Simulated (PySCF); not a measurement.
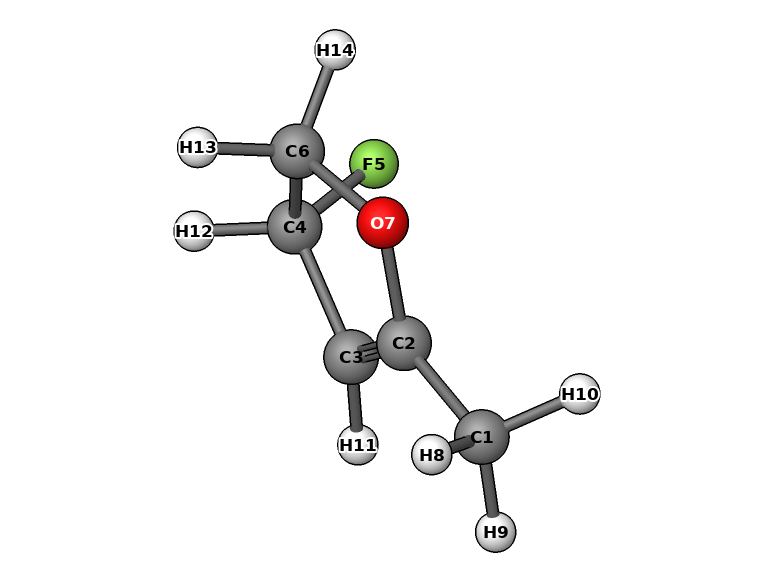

The questions are on isotropic NMR shieldings of the H atoms. Computed geometry: PBE0-D3(BJ)/def2-SVP optimisation. No frequency run is at hand to confirm it as a minimum. Method: GIAO WP04/pcSseg-2 NMR shielding, non-relativistic, gas phase (PySCF 2.14.0).

List the isotropic NMR shieldings of the H atoms.

| atom | σ (ppm) |
| --- | --- |
| H8 | 29.82 |
| H9 | 29.74 |
| H10 | 29.73 |
| H11 | 26.67 |
| H12 | 26.23 |
| H13 | 27.61 |
| H14 | 27.34 |

Run time: the WP04/pcSseg-2 NMR shielding run behind this (14 atoms in its input) took 62 s on one thread (processor not recorded).
